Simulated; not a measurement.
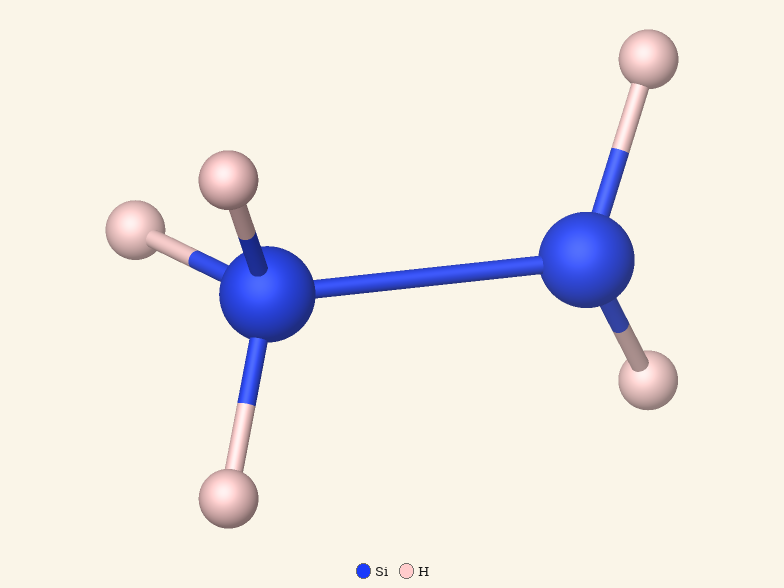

Charge 0, doublet. The geometry was computed by an optimisation with PBE0-D4/def2-TZVP. Properties computed with UKS PBE0-D4/def2-TZVP.

What does the calculation give?

The species is Si2H5.
- dipole moment: 0.05 D
- ⟨S²⟩ of the determinant: 0.755
- harmonic zero-point energy: 103.3 kJ/mol
- dispersion correction: −10.0 kJ/mol

Timing: the PBE0-D4/def2-TZVP vibrational analysis behind this (7 atoms in its input) needed 28 s of wall time on 4 threads of Arm Neoverse V1. The host was shared with other jobs. The program was a development build.
